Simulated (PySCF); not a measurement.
# C₅H₁₀N₂SSi₂ (SMILES C=Cc1cc(S[SiH2][SiH3])n[nH]1): what the fields show

```xyz
20

C    -3.8855   -0.8589   -0.9294
C    -2.7082   -0.4165   -1.3569
C    -1.5654   -0.1869   -0.5086
C    -1.3700   -0.3518    0.8538
C    -0.0433    0.0425    1.0800
S     0.8555    0.0812    2.5541
Si    2.6645    0.8134    1.5748
Si    3.2637   -0.5618   -0.1763
N     0.5366    0.4285   -0.0518
N    -0.3925    0.2827   -1.0030
H    -4.7091   -1.0101   -1.6045
H    -4.0630   -1.0827    0.1076
H    -2.5546   -0.1996   -2.4070
H    -2.0640   -0.7043    1.5862
H     2.3407    2.2035    1.2585
H     3.5418    0.8428    2.7493
H     4.6708   -0.9635   -0.0343
H     2.4907   -1.8031   -0.2707
H     3.1594    0.1273   -1.4650
H    -0.1734    0.5084   -1.9596
```

Geometry: GFN2-xTB.

Method: PBE0/pcSseg-1, SCF density, gas phase, non-relativistic in PySCF 2.14.0.

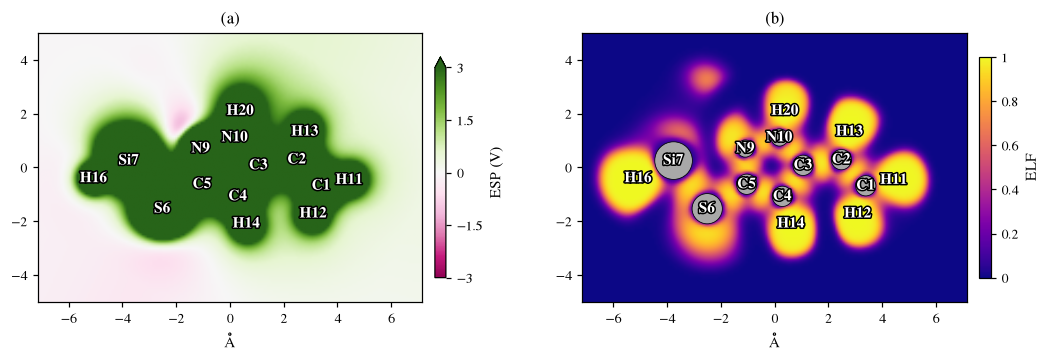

Figure 1. (a) electrostatic potential; (b) electron localisation function on the plane of atoms C2, C1 and H12. Grey discs cover the atomic cores in the ELF map.

### Read the bonding off the picture.

The plane passes through C, S, Si, N and H nuclei. C–C (1.33 Å): the ELF peaks at about 0.90 between the atoms; a multiple bond. C–N (1.33 Å): the ELF peaks at about 0.90 between the atoms; a covalent bond. N–N (1.34 Å): the ELF peaks at about 0.90 between the atoms, as expected for a covalent bond. C–S (1.73 Å): the ELF peaks at about 0.95 between the atoms, as expected for a covalent bond. Si–S (2.18 Å): the ELF peaks at about 0.95 between the atoms (localised, covalent bonding). The ELF also peaks beside S6 and N9, away from the bonds: lone-pair regions. In this plane, outside the dense part of the molecule, the potential is most negative (−1.1 V) near N9.

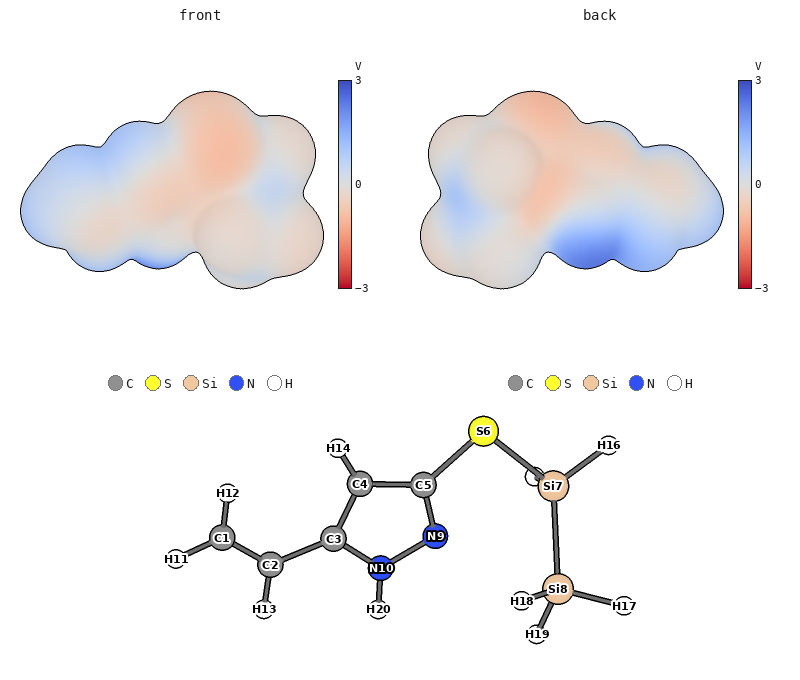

Figure 2. The molecular electrostatic potential painted on the density surface at 0.001 e/bohr³, seen from the front and from behind; the colour scale runs from red (negative) to blue (positive). The bare structure is drawn below in the same view.

### Describe the electrostatic potential map.

The most negative region (about −0.9 V) lies over S6, the most positive (about +2.2 V) over H20.

### What dipole moment does the calculation give?

Its dipole moment is 3.87 D.

Cost: the PBE0/pcSseg-1 NMR shielding run behind this (20 atoms in its input) took 3.1 min of wall time on one thread of Intel Xeon at 2.5 GHz, with a peak memory of 1.1 GiB. The host was shared, so the time is rough.
